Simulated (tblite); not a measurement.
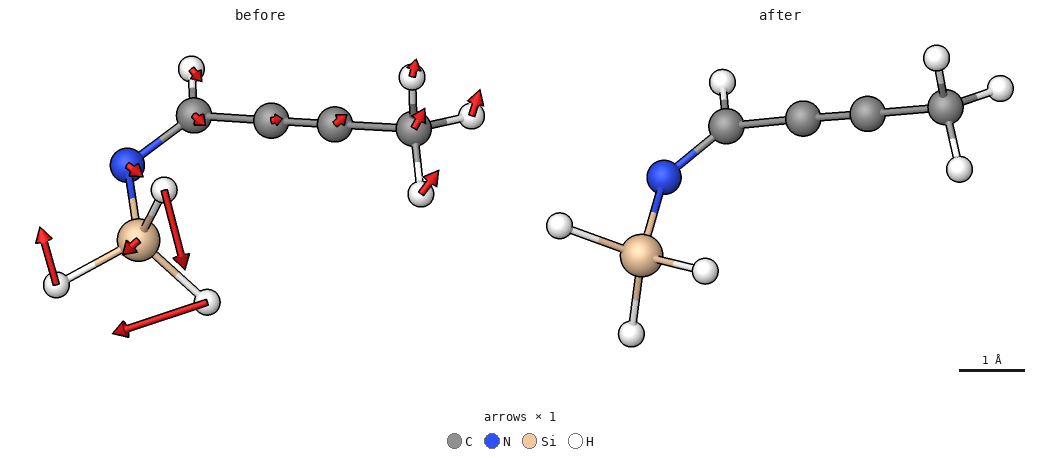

The structure of C$_{4}$H$_{7}$NSi before (left) and after (right) a relaxation, at one scale. The red arrows give the displacements, at their true length.

The picture is a ball-and-stick view, seen from a free direction.

Computed with tblite 0.8.0, GFN2-xTB geometry optimisation, gas phase. 

Q: Summarise the run.

A: After 108 geometry steps the energy has fallen by 44.3 kJ/mol. The atom that moves furthest after the best rigid fit is an H atom (1.62 Å). Largest moves by element: H 1.62 Å, C 0.38 Å, Si 0.36 Å, N 0.34 Å. Among the contacts that change: C–Si 2.849 → 3.319 Å, N–Si 1.788 → 1.715 Å, C–N 1.301 → 1.258 Å, C–C 1.457 → 1.415 Å. Bond angles that change, for instance: C–N–Si 115.9° → 134.9°, N–Si–H 108.0° → 118.4°, N–Si–H 112.6° → 103.0°. Among other motions, groups turn about N–Si by about 50°. The run took 0.44 s on 1 thread of Arm Neoverse V2 (shared host).
